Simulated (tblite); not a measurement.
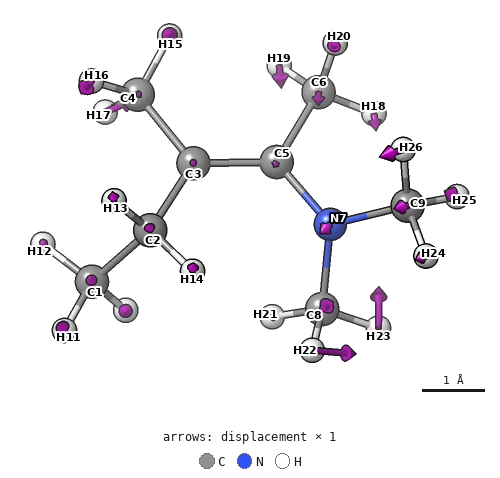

A relaxation of C8H17N. The starting structure is drawn; purple arrows show the displacements, at their true length. The two geometries are superimposed by the best rigid fit.

The picture is a ball-and-stick view, seen at a tilt.

The calculation used GFN2-xTB geometry optimisation, gas phase (tblite 0.8.0). 

### Atoms of which element are displaced furthest, and by how much?

Hydrogen: up to 0.95 Å, against 0.38 Å for carbon.

### What happened in the run?

The atom that moves furthest after the best rigid fit is an H atom (0.95 Å). By element the largest moves are H 0.95 Å, C 0.38 Å, N 0.29 Å. Near-neighbour distances that change, for instance: C–C 1.368 → 1.334 Å, C–N 1.407 → 1.430 Å, C–C 1.519 → 1.503 Å, C–N 1.458 → 1.447 Å. Among the angles between lasting bonds that change: C–N–C 121.7° → 113.4°, C–N–C 121.8° → 114.0°, C–C–N 123.8° → 119.3°. Groups turn about C–C by about 30°. After 144 geometry steps the energy has fallen by 0.264 eV. Cost: 1.3 s on 1 thread of Arm Neoverse V1, on a shared host.
